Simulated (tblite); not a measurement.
**Run report: C6H5CaO, geometry relaxation (part 1 of 2)**

C6H5CaO (calcium phenoxide), multiplicity 2, SMILES [Ca][O]c1ccccc1, computed with GFN2-xTB geometry optimisation, gas phase (tblite 0.8.0).

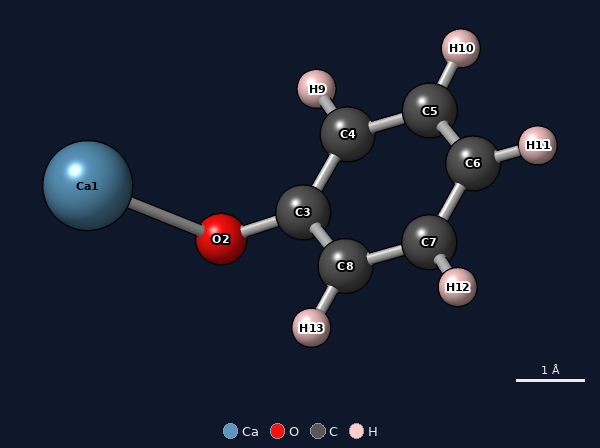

The input geometry (ball-and-stick view, seen at a tilt; atoms are numbered from 1 in the order of the input). Sticks mark near contacts.

### The input
```
{"job": {"kind": "relax", "xc": "GFN2-xTB", "basis": "xTB"}, "charge": 0, "multiplicity": 2}
Ca     3.833700     0.099400     1.395300
O      2.398100     0.047700    -0.608500
C      1.043700    -0.003200    -0.354100
C      0.335600    -1.195400    -0.260600
C     -1.023100    -1.194000    -0.004400
C     -1.751000    -0.023700     0.131100
C     -1.046200     1.175900     0.024400
C      0.329500     1.182700    -0.209800
H      0.859200    -2.169200    -0.356900
H     -1.516100    -2.160300     0.064700
H     -2.813400    -0.019000     0.320300
H     -1.530100     2.133600     0.129100
H      0.875700     2.125800    -0.288400
```

The first line tells a small driver script what to run in tblite; the rest is the geometry in Å.

Machine: 1 CPU thread, shared host.

Run as:
```bash
OMP_NUM_THREADS=1 python <driver script> task.json out
```

### Log
```
step      E/eV     max force
  0    -541.37381    3.122
  1    -541.52931    1.183
  2    -541.57442    1.169
  3    -541.78086    1.340
  4    -541.88161    1.448
  5    -541.93302    0.618
  6    -541.96016    0.307
  7    -541.96652    0.354
  8    -541.97256    0.226
  9    -541.97613    0.160
 10    -541.97835    0.170
 11    -541.98321    0.173
 12    -541.98625    0.142
 13    -541.98800    0.095
 14    -541.98918    0.088
 15    -541.99075    0.110
 16    -541.99254    0.127
 17    -541.99418    0.120
 18    -541.99543    0.105
 19    -541.99643    0.078
 20    -541.99723    0.067
 21    -541.99787    0.072
 22    -541.99849    0.069
 23    -541.99929    0.095
 24    -542.00025    0.104
 25    -542.00100    0.075
 26    -542.00141    0.064
 27    -542.00168    0.059
 28    -542.00199    0.049
 29    -542.00234    0.057
 30    -542.00262    0.058
 31    -542.00285    0.048
 32    -542.00313    0.049
 33    -542.00366    0.072
 34    -542.00463    0.109
 35    -542.00618    0.138
 36    -542.00820    0.165
 37    -542.01073    0.179
 38    -542.01365    0.140
 39    -542.01617    0.145
 40    -542.01796    0.099
 41    -542.01907    0.079
 42    -542.01993    0.096
 43    -542.02066    0.097
 44    -542.02146    0.072
 45    -542.02199    0.020
 46    -542.02205    0.014
 47    -542.02208    0.013
 48    -542.02211    0.011
 49    -542.02214    0.010
 50    -542.02216    0.010
```

### Trajectory as extended XYZ (Å, eV, eV/Å), 36 of the 51 frames kept, from step=0 to step=50
```
13
Properties=species:S:1:pos:R:3:forces:R:3 step=0 energy=-541.37381
Ca    3.8337    0.0994    1.3953   -0.8390  -0.0230  -0.9760
O     2.3981    0.0477   -0.6085   -1.9870  -0.2880   1.3470
C     1.0437   -0.0032   -0.3541    3.0490   0.2960  -0.6000
C     0.3356   -1.1954   -0.2606    0.0660  -1.0430   0.2010
C    -1.0231   -1.1940   -0.0044   -0.1280  -0.4560  -0.1100
C    -1.7510   -0.0237    0.1311    0.5760   0.5170  -0.0780
C    -1.0462    1.1759    0.0244    0.5980  -0.1440  -0.0640
C     0.3295    1.1827   -0.2098   -0.7580   0.5200   0.2290
H     0.8592   -2.1692   -0.3569   -0.1990   0.6690  -0.0010
H    -1.5161   -2.1603    0.0647   -0.0630   0.1720   0.0320
H    -2.8134   -0.0190    0.3203    0.0430  -0.0840  -0.0090
H    -1.5301    2.1336    0.1291   -0.2370   0.0030   0.0190
H     0.8757    2.1258   -0.2884   -0.1210  -0.1390   0.0110
13
Properties=species:S:1:pos:R:3:forces:R:3 step=1 energy=-541.52931
Ca    3.8217    0.0990    1.3814   -0.7880  -0.0200  -0.8820
O     2.3697    0.0435   -0.5892    0.0930  -0.1600   0.8230
C     1.0872    0.0011   -0.3627   -0.5000  -0.1020   0.0890
C     0.3365   -1.2102   -0.2578    0.2780   0.4810   0.1590
C    -1.0249   -1.2005   -0.0060    0.2180   0.0640  -0.1380
C    -1.7427   -0.0163    0.1300    0.1890  -0.1350  -0.0330
C    -1.0376    1.1739    0.0235   -0.0200   0.2940   0.0350
C     0.3186    1.1901   -0.2065    0.6330  -0.3090  -0.0320
H     0.8564   -2.1596   -0.3569    0.0640   0.0400  -0.0420
H    -1.5170   -2.1579    0.0651   -0.1960  -0.0360   0.0450
H    -2.8128   -0.0202    0.3202    0.2720  -0.0260  -0.0480
H    -1.5335    2.1337    0.1294   -0.1260  -0.1530   0.0030
H     0.8740    2.1239   -0.2882   -0.1170   0.0620   0.0200
13
Properties=species:S:1:pos:R:3:forces:R:3 step=3 energy=-541.78086
Ca    3.7064    0.0960    1.2523   -0.6720  -0.0240  -0.7030
O     2.3678    0.0184   -0.4672    1.1360  -0.0710   0.2550
C     1.0774   -0.0039   -0.3563    0.2570   0.2240   0.5170
C     0.3612   -1.1866   -0.2356   -0.6110  -1.0890  -0.1050
C    -1.0020   -1.2035   -0.0235   -0.4460   0.0120   0.1720
C    -1.7085   -0.0147    0.1241    0.0820   0.0850  -0.0550
C    -1.0142    1.1897    0.0233    0.0110  -0.5440  -0.0500
C     0.3536    1.1751   -0.2022   -0.9070   0.9830   0.0850
H     0.8622   -2.1411   -0.3616    0.2670  -0.0060   0.0310
H    -1.5380   -2.1546    0.0703    0.2820   0.3470  -0.0890
H    -2.7779   -0.0253    0.3140    0.2160   0.0080  -0.0450
H    -1.5542    2.1209    0.1306    0.1210   0.0150  -0.0090
H     0.8617    2.1301   -0.2859    0.2630   0.0570  -0.0040
13
Properties=species:S:1:pos:R:3:forces:R:3 step=4 energy=-541.88161
Ca    3.6159    0.0936    1.1518   -0.2590  -0.0070  -0.2460
O     2.3816    0.0001   -0.3783    0.7710  -0.0020  -0.2310
C     1.0783   -0.0033   -0.3438    0.3910   0.1540   0.6910
C     0.3689   -1.1878   -0.2224   -0.6640  -0.8560  -0.2740
C    -0.9952   -1.2046   -0.0323   -0.4230  -0.1680   0.2580
C    -1.6837   -0.0145    0.1192   -0.2440   0.2410  -0.0110
C    -1.0028    1.1949    0.0233    0.0590  -0.6690  -0.1070
C     0.3678    1.1808   -0.1988   -1.1860   0.8270   0.0710
H     0.8710   -2.1290   -0.3643    0.4100  -0.2660   0.0540
H    -1.5477   -2.1468    0.0723    0.3710   0.3490  -0.1420
H    -2.7503   -0.0285    0.3089    0.0800   0.0370  -0.0250
H    -1.5656    2.1107    0.1311    0.2020   0.0980  -0.0140
H     0.8574    2.1350   -0.2844    0.4930   0.2610  -0.0240
13
Properties=species:S:1:pos:R:3:forces:R:3 step=6 energy=-541.96016
Ca    3.6069    0.0934    1.1436   -0.1800  -0.0020  -0.1690
O     2.3985    0.0006   -0.3881   -0.1570   0.0360  -0.0810
C     1.0840    0.0006   -0.3157   -0.0790  -0.0720   0.2880
C     0.3550   -1.2050   -0.2337    0.1280   0.1350  -0.0550
C    -1.0083   -1.2053   -0.0232    0.1980  -0.0050   0.0120
C    -1.6934   -0.0147    0.1188   -0.1410  -0.0370   0.0120
C    -1.0120    1.1828    0.0209   -0.0240   0.1040  -0.0520
C     0.3482    1.1983   -0.1993    0.2050  -0.0620   0.0330
H     0.8871   -2.1412   -0.3620    0.1250  -0.0420   0.0530
H    -1.5378   -2.1393    0.0671   -0.0440  -0.1350  -0.0580
H    -2.7509   -0.0263    0.3086   -0.2070   0.0340   0.0280
H    -1.5566    2.1110    0.1300    0.0550   0.0380  -0.0330
H     0.8749    2.1454   -0.2848    0.1210   0.0090   0.0220
13
Properties=species:S:1:pos:R:3:forces:R:3 step=7 energy=-541.96652
Ca    3.5910    0.0931    1.1267   -0.0600   0.0060  -0.0280
O     2.3998   -0.0012   -0.3792   -0.3000   0.0360  -0.1840
C     1.0838    0.0001   -0.3053   -0.0190  -0.0100   0.1690
C     0.3561   -1.2053   -0.2345    0.1740   0.0750  -0.0050
C    -1.0060   -1.2059   -0.0229    0.0790   0.0160   0.0140
C    -1.6938   -0.0148    0.1183   -0.0390  -0.0550   0.0000
C    -1.0113    1.1829    0.0195   -0.0320   0.0960  -0.0370
C     0.3496    1.2003   -0.1983    0.2240  -0.0940   0.0630
H     0.8926   -2.1421   -0.3612    0.0800   0.0210   0.0570
H    -1.5383   -2.1393    0.0657   -0.0220  -0.1210  -0.0630
H    -2.7508   -0.0259    0.3083   -0.2150   0.0280   0.0280
H    -1.5561    2.1106    0.1294    0.0460   0.0480  -0.0420
H     0.8789    2.1480   -0.2843    0.0840  -0.0460   0.0290
13
Properties=species:S:1:pos:R:3:forces:R:3 step=9 energy=-541.97613
Ca    3.5809    0.0933    1.1184   -0.0570   0.0060  -0.0290
O     2.3909    0.0011   -0.3905    0.0010   0.0270  -0.1070
C     1.0825    0.0001   -0.2883   -0.0200  -0.0060  -0.0920
C     0.3611   -1.2060   -0.2356   -0.0530  -0.0120   0.1510
C    -1.0029   -1.2067   -0.0203   -0.0360  -0.0120  -0.0050
C    -1.6988   -0.0161    0.1183    0.0190   0.0140  -0.0020
C    -1.0118    1.1839    0.0162    0.0050  -0.0110   0.0250
C     0.3539    1.2003   -0.1924   -0.0360   0.0010   0.1270
H     0.9021   -2.1428   -0.3569    0.0390   0.0710   0.0390
H    -1.5369   -2.1444    0.0600    0.0390  -0.0140  -0.0600
H    -2.7629   -0.0237    0.3096    0.0460   0.0060  -0.0290
H    -1.5515    2.1147    0.1261    0.0240   0.0300  -0.0600
H     0.8889    2.1469   -0.2823    0.0300  -0.1000   0.0410
13
Properties=species:S:1:pos:R:3:forces:R:3 step=10 energy=-541.97835
Ca    3.5770    0.0935    1.1157   -0.0620   0.0060  -0.0360
O     2.3880    0.0025   -0.3963    0.0730   0.0170  -0.0870
C     1.0815   -0.0001   -0.2854   -0.0100   0.0020  -0.1160
C     0.3616   -1.2060   -0.2327   -0.0670  -0.0400   0.1510
C    -1.0025   -1.2072   -0.0197   -0.0700  -0.0090   0.0030
C    -1.6999   -0.0163    0.1182    0.0240   0.0270  -0.0050
C    -1.0120    1.1843    0.0158    0.0070  -0.0350   0.0480
C     0.3549    1.1999   -0.1881   -0.0940   0.0120   0.1130
H     0.9056   -2.1415   -0.3548    0.0210   0.0740   0.0390
H    -1.5357   -2.1464    0.0571    0.0420   0.0080  -0.0530
H    -2.7657   -0.0230    0.3094    0.1000   0.0010  -0.0450
H    -1.5496    2.1165    0.1239    0.0140   0.0200  -0.0580
H     0.8924    2.1444   -0.2809    0.0230  -0.0830   0.0460
13
Properties=species:S:1:pos:R:3:forces:R:3 step=11 energy=-541.98321
Ca    3.5647    0.0940    1.1067   -0.0620   0.0050  -0.0340
O     2.3822    0.0057   -0.4110    0.1480  -0.0040  -0.0640
C     1.0788   -0.0005   -0.2808    0.0350  -0.0150  -0.1140
C     0.3626   -1.2065   -0.2221   -0.1030  -0.0410   0.1110
C    -1.0036   -1.2083   -0.0181   -0.0360  -0.0050   0.0170
C    -1.7017   -0.0165    0.1179    0.0100   0.0420  -0.0080
C    -1.0125    1.1849    0.0162    0.0110  -0.0510   0.0930
C     0.3562    1.1984   -0.1752   -0.1500   0.0420   0.0430
H     0.9146   -2.1365   -0.3487   -0.0140   0.0430   0.0420
H    -1.5323   -2.1510    0.0489    0.0160   0.0340  -0.0290
H    -2.7696   -0.0211    0.3076    0.1570  -0.0080  -0.0730
H    -1.5451    2.1210    0.1171   -0.0130  -0.0060  -0.0430
H     0.9013    2.1369   -0.2761    0.0000  -0.0360   0.0590
13
Properties=species:S:1:pos:R:3:forces:R:3 step=13 energy=-541.98800
Ca    3.5472    0.0950    1.0944   -0.0440   0.0060  -0.0070
O     2.3798    0.0084   -0.4294    0.0520  -0.0270  -0.0750
C     1.0773   -0.0013   -0.2816    0.0420  -0.0020  -0.0040
C     0.3616   -1.2069   -0.2053    0.0010   0.0130  -0.0160
C    -1.0061   -1.2092   -0.0157    0.0410   0.0040   0.0370
C    -1.7015   -0.0159    0.1170    0.0110   0.0000  -0.0040
C    -1.0130    1.1851    0.0219    0.0210  -0.0010   0.0800
C     0.3549    1.1965   -0.1599   -0.0110   0.0040  -0.0610
H     0.9229   -2.1289   -0.3397   -0.0440  -0.0340   0.0520
H    -1.5290   -2.1548    0.0387   -0.0370   0.0330   0.0060
H    -2.7668   -0.0196    0.3017    0.0360  -0.0100  -0.0710
H    -1.5415    2.1250    0.1076   -0.0420  -0.0270   0.0010
H     0.9099    2.1270   -0.2675   -0.0260   0.0420   0.0640
13
Properties=species:S:1:pos:R:3:forces:R:3 step=14 energy=-541.98918
Ca    3.5428    0.0954    1.0919   -0.0390   0.0070   0.0010
O     2.3810    0.0081   -0.4344   -0.0080  -0.0260  -0.0780
C     1.0781   -0.0014   -0.2832    0.0270   0.0070   0.0250
C     0.3612   -1.2066   -0.2018    0.0610   0.0220  -0.0460
C    -1.0060   -1.2092   -0.0144    0.0340   0.0080   0.0350
C    -1.7007   -0.0157    0.1167    0.0270  -0.0120   0.0010
C    -1.0127    1.1851    0.0255    0.0150   0.0110   0.0430
C     0.3543    1.1960   -0.1585    0.0620  -0.0110  -0.0620
H     0.9229   -2.1279   -0.3367   -0.0400  -0.0500   0.0520
H    -1.5293   -2.1544    0.0370   -0.0400   0.0270   0.0130
H    -2.7643   -0.0197    0.2985   -0.0340  -0.0090  -0.0590
H    -1.5422    2.1249    0.1058   -0.0390  -0.0270   0.0180
H     0.9104    2.1259   -0.2641   -0.0260   0.0550   0.0570
13
Properties=species:S:1:pos:R:3:forces:R:3 step=16 energy=-541.99254
Ca    3.5268    0.0968    1.0843   -0.0300   0.0070   0.0150
O     2.3841    0.0058   -0.4543   -0.0970  -0.0070  -0.0550
C     1.0825   -0.0014   -0.2851    0.0000   0.0030   0.0070
C     0.3637   -1.2054   -0.1951    0.0800   0.0110  -0.0410
C    -1.0032   -1.2090   -0.0086    0.0280   0.0110  -0.0050
C    -1.6972   -0.0156    0.1161    0.0170  -0.0110   0.0250
C    -1.0099    1.1852    0.0370    0.0140   0.0180  -0.0800
C     0.3556    1.1952   -0.1574    0.1260  -0.0010   0.0180
H     0.9213   -2.1290   -0.3245   -0.0030  -0.0710   0.0330
H    -1.5323   -2.1514    0.0330   -0.0110   0.0150   0.0340
H    -2.7607   -0.0205    0.2855   -0.1090  -0.0060  -0.0300
H    -1.5459    2.1230    0.1020    0.0010  -0.0290   0.0600
H     0.9109    2.1268   -0.2507   -0.0150   0.0610   0.0210
13
Properties=species:S:1:pos:R:3:forces:R:3 step=17 energy=-541.99418
Ca    3.5158    0.0978    1.0794   -0.0300   0.0070   0.0150
O     2.3841    0.0045   -0.4681   -0.0740   0.0030  -0.0310
C     1.0850   -0.0013   -0.2847   -0.0080   0.0020  -0.0360
C     0.3667   -1.2051   -0.1922    0.0210  -0.0160  -0.0070
C    -1.0008   -1.2088   -0.0051    0.0210   0.0140  -0.0280
C    -1.6955   -0.0156    0.1164   -0.0110  -0.0080   0.0240
C    -1.0078    1.1852    0.0415    0.0230   0.0140  -0.1170
C     0.3584    1.1953   -0.1557    0.0730   0.0100   0.0680
H     0.9211   -2.1314   -0.3162    0.0130  -0.0570   0.0170
H    -1.5340   -2.1495    0.0311    0.0150   0.0130   0.0450
H    -2.7617   -0.0210    0.2773   -0.0640  -0.0040  -0.0250
H    -1.5477    2.1216    0.1010    0.0260  -0.0300   0.0730
H     0.9119    2.1288   -0.2423   -0.0050   0.0520   0.0000
13
Properties=species:S:1:pos:R:3:forces:R:3 step=19 energy=-541.99643
Ca    3.4984    0.0996    1.0727   -0.0380   0.0070   0.0070
O     2.3814    0.0034   -0.4888    0.0310   0.0070   0.0000
C     1.0873   -0.0015   -0.2855   -0.0160  -0.0030  -0.0640
C     0.3709   -1.2061   -0.1878   -0.0440  -0.0340   0.0240
C    -0.9972   -1.2080   -0.0018   -0.0200   0.0080  -0.0280
C    -1.6944   -0.0154    0.1175   -0.0140   0.0090  -0.0290
C    -1.0041    1.1850    0.0414    0.0050  -0.0180  -0.0590
C     0.3642    1.1964   -0.1485   -0.0410   0.0120   0.0630
H     0.9226   -2.1368   -0.3042    0.0070   0.0000  -0.0030
H    -1.5346   -2.1468    0.0303    0.0380   0.0040   0.0570
H    -2.7655   -0.0215    0.2651    0.0470   0.0030  -0.0210
H    -1.5476    2.1189    0.1031    0.0430  -0.0050   0.0650
H     0.9141    2.1334   -0.2312    0.0020   0.0110  -0.0120
13
Properties=species:S:1:pos:R:3:forces:R:3 step=20 energy=-541.99723
Ca    3.4916    0.1004    1.0707   -0.0400   0.0070   0.0070
O     2.3804    0.0032   -0.4954    0.0480   0.0050   0.0000
C     1.0875   -0.0017   -0.2876   -0.0110  -0.0120  -0.0390
C     0.3717   -1.2071   -0.1858   -0.0320  -0.0120   0.0100
C    -0.9965   -1.2074   -0.0017   -0.0260  -0.0080  -0.0140
C    -1.6942   -0.0153    0.1172   -0.0010   0.0190  -0.0590
C    -1.0029    1.1848    0.0392   -0.0120  -0.0280  -0.0040
C     0.3662    1.1968   -0.1443   -0.0520   0.0090   0.0180
H     0.9233   -2.1388   -0.3003   -0.0010   0.0210  -0.0070
H    -1.5338   -2.1458    0.0318    0.0310  -0.0090   0.0580
H    -2.7661   -0.0216    0.2605    0.0580   0.0070  -0.0170
H    -1.5465    2.1177    0.1059    0.0370   0.0150   0.0540
H     0.9147    2.1354   -0.2279    0.0000  -0.0140  -0.0080
13
Properties=species:S:1:pos:R:3:forces:R:3 step=21 energy=-541.99787
Ca    3.4856    0.1012    1.0695   -0.0380   0.0070   0.0110
O     2.3802    0.0029   -0.5001    0.0330   0.0010  -0.0060
C     1.0875   -0.0021   -0.2906    0.0000   0.0040  -0.0030
C     0.3721   -1.2077   -0.1842   -0.0230   0.0020  -0.0110
C    -0.9964   -1.2071   -0.0020   -0.0060  -0.0090  -0.0020
C    -1.6936   -0.0149    0.1158   -0.0060  -0.0060  -0.0720
C    -1.0022    1.1842    0.0374   -0.0020   0.0020   0.0350
C     0.3674    1.1971   -0.1410   -0.0420  -0.0130  -0.0270
H     0.9235   -2.1400   -0.2976   -0.0050   0.0310  -0.0080
H    -1.5328   -2.1451    0.0345    0.0160  -0.0270   0.0550
H    -2.7653   -0.0217    0.2566    0.0410   0.0110  -0.0130
H    -1.5450    2.1168    0.1094    0.0290   0.0270   0.0430
H     0.9147    2.1368   -0.2255    0.0010  -0.0290  -0.0030
13
Properties=species:S:1:pos:R:3:forces:R:3 step=23 energy=-541.99929
Ca    3.4708    0.1033    1.0682   -0.0310   0.0080   0.0240
O     2.3812    0.0021   -0.5101   -0.0390  -0.0010  -0.0160
C     1.0881   -0.0026   -0.2973    0.0150   0.0110   0.0450
C     0.3721   -1.2082   -0.1821    0.0290   0.0330  -0.0460
C    -0.9961   -1.2071   -0.0027    0.0190  -0.0130   0.0090
C    -1.6922   -0.0145    0.1083   -0.0010  -0.0250  -0.0450
C    -1.0008    1.1836    0.0365    0.0020   0.0320   0.0610
C     0.3684    1.1968   -0.1372    0.0290  -0.0320  -0.0850
H     0.9228   -2.1410   -0.2922    0.0060   0.0230  -0.0090
H    -1.5302   -2.1451    0.0442   -0.0040  -0.0420   0.0390
H    -2.7617   -0.0212    0.2470   -0.0460   0.0130  -0.0030
H    -1.5407    2.1164    0.1200    0.0110   0.0350   0.0230
H     0.9139    2.1381   -0.2204    0.0090  -0.0420   0.0040
13
Properties=species:S:1:pos:R:3:forces:R:3 step=24 energy=-542.00025
Ca    3.4585    0.1051    1.0677   -0.0280   0.0080   0.0290
O     2.3814    0.0016   -0.5186   -0.0640   0.0000  -0.0120
C     1.0889   -0.0028   -0.3008    0.0140   0.0020   0.0360
C     0.3726   -1.2081   -0.1818    0.0450   0.0370  -0.0460
C    -0.9954   -1.2076   -0.0028    0.0210  -0.0140   0.0060
C    -1.6915   -0.0146    0.1014   -0.0020  -0.0130   0.0000
C    -0.9997    1.1836    0.0376    0.0000   0.0270   0.0490
C     0.3691    1.1960   -0.1364    0.0550  -0.0240  -0.0850
H     0.9228   -2.1411   -0.2883    0.0190   0.0100  -0.0110
H    -1.5281   -2.1463    0.0524   -0.0040  -0.0290   0.0210
H    -2.7601   -0.0204    0.2397   -0.0790   0.0090  -0.0010
H    -1.5370    2.1173    0.1284    0.0030   0.0250   0.0110
H     0.9140    2.1378   -0.2164    0.0200  -0.0370   0.0030
13
Properties=species:S:1:pos:R:3:forces:R:3 step=26 energy=-542.00141
Ca    3.4405    0.1079    1.0678   -0.0310   0.0080   0.0250
O     2.3798    0.0014   -0.5312   -0.0140   0.0010   0.0080
C     1.0902   -0.0030   -0.3030   -0.0050  -0.0070  -0.0310
C     0.3742   -1.2074   -0.1826    0.0070  -0.0010  -0.0080
C    -0.9940   -1.2087   -0.0024    0.0020   0.0070  -0.0010
C    -1.6916   -0.0150    0.0934   -0.0080   0.0060   0.0630
C    -0.9980    1.1839    0.0407    0.0050  -0.0030   0.0070
C     0.3707    1.1946   -0.1378    0.0110   0.0000  -0.0280
H     0.9250   -2.1405   -0.2835    0.0270   0.0000  -0.0160
H    -1.5248   -2.1492    0.0628    0.0090   0.0090  -0.0040
H    -2.7618   -0.0188    0.2303   -0.0330  -0.0010  -0.0050
H    -1.5314    2.1200    0.1390    0.0000  -0.0080  -0.0030
H     0.9168    2.1355   -0.2111    0.0320  -0.0110  -0.0060
```

Run time: the GFN2-xTB geometry optimisation behind this (13 atoms in its input) took 0.35 s on one thread of Arm Neoverse V1, with a peak memory of 0.18 GiB. The machine was shared with other jobs.
